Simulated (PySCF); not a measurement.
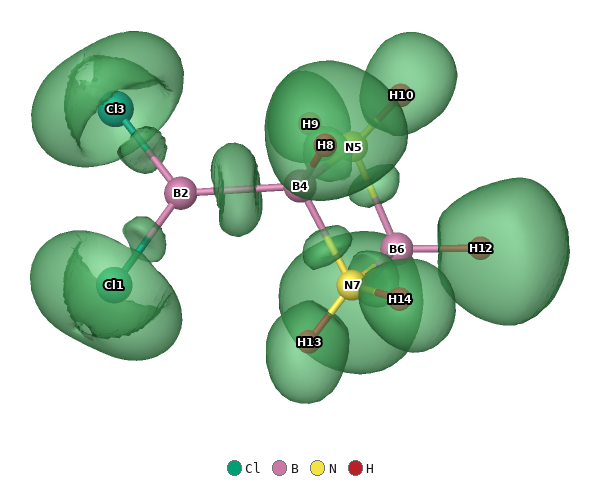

Figure 1: B₃Cl₂H₇N₂ (SMILES ClB(Cl)[BH-]1[NH2+][BH2-][NH2+]1). Isosurface of the ELF at 0.85 (green), seen at a tilt. Only the valence region is drawn (cores and ρ < 0.01 e/Å³ removed).

Geometry: GFN2-xTB.

Computed with PySCF, PBE0/def2-SVPD, SCF density, gas phase.

The calculation's input:

```
{"job": {"kind": "uv", "xc": "PBE0", "basis": "def2-SVPD", "nstates": 6, "ntriplets": 2}, "charge": 0, "multiplicity": 1}
Cl     2.504860    -1.752111     0.995622
B      1.925586    -0.248146     0.349106
Cl     2.905029     1.129581     0.744418
B      0.516678    -0.134606    -0.599299
N     -0.336310     1.175245    -0.309897
B     -1.460241     0.247215     0.329225
N     -0.664655    -1.067172    -0.088100
H      0.695903    -0.277913    -1.768777
H      0.093494     1.838829     0.321860
H     -0.633193     1.681768    -1.133120
H     -1.509156     0.371922     1.505833
H     -2.499708     0.343246    -0.232309
H     -0.424676    -1.691535     0.671390
H     -1.114290    -1.616795    -0.808116
```

Command:

```sh
OMP_NUM_THREADS=1 python probes_run.py task.json out
```

Question: Identify the bonds, lone pairs and shells in this picture.

Answer: At this value the surface marks out one region between bonded B–B atoms (shared pairs), two regions between bonded B–Cl atoms (shared pairs), four regions between bonded B–N atoms (shared pairs), seven regions around hydrogen nuclei and two rings or bowls of non-bonding electrons around Cl.

Values along some short contacts:
B–N (1.59 Å): the ELF peaks at about 0.95 between the atoms; a polar covalent bond. B–B (1.70 Å): the ELF peaks at about 1 between the atoms, as expected for localised, covalent bonding.

The TDDFT PBE0/def2-SVPD run behind this (14 atoms in its input) needed 37 s on one thread of Arm Neoverse V1, with a peak memory of 0.88 GiB. The host was shared, so the time is rough.
